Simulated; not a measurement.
# States layer by layer in Sc₂CO₂ MXene monolayer

The density of states of Sc₂CO₂ MXene monolayer, projected onto the atoms of each layer (PBE-D3(BJ), 18 × 18 k-points in the plane). Symbols along the top name the layers, the dashed line is the Fermi level. The brightest or darkest 1 % of values share one colour.

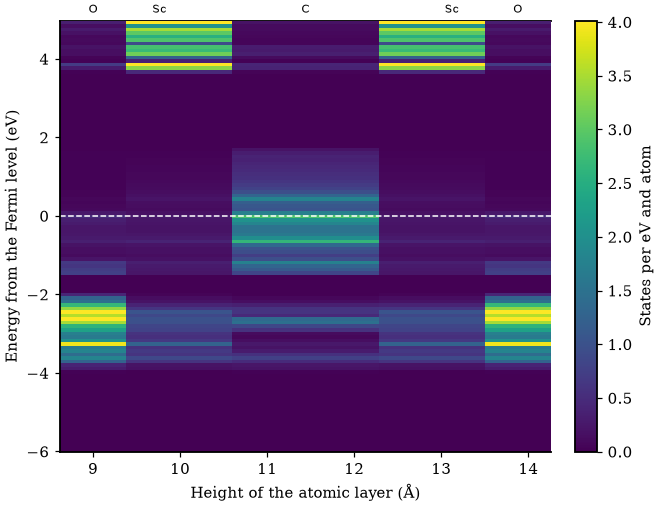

Within 1 eV of the Fermi level the C layer at 11.4 Å has the most states, 1.41 per eV and atom, and the O layers at 9.0 and 13.9 Å the fewest, 0.17. The sheet is a model: the run doesn't tell whether it can be made.

Values given without a source come from calculations.

Cost of the run (SCF, bands and DOS, PBE-D3(BJ), Sc2CO2, 5 atoms, k-mesh 18×18×1, cutoff 420 eV): 16 s of wall time on 4 threads of Intel Xeon Platinum 8488C (Sapphire Rapids), shared host.
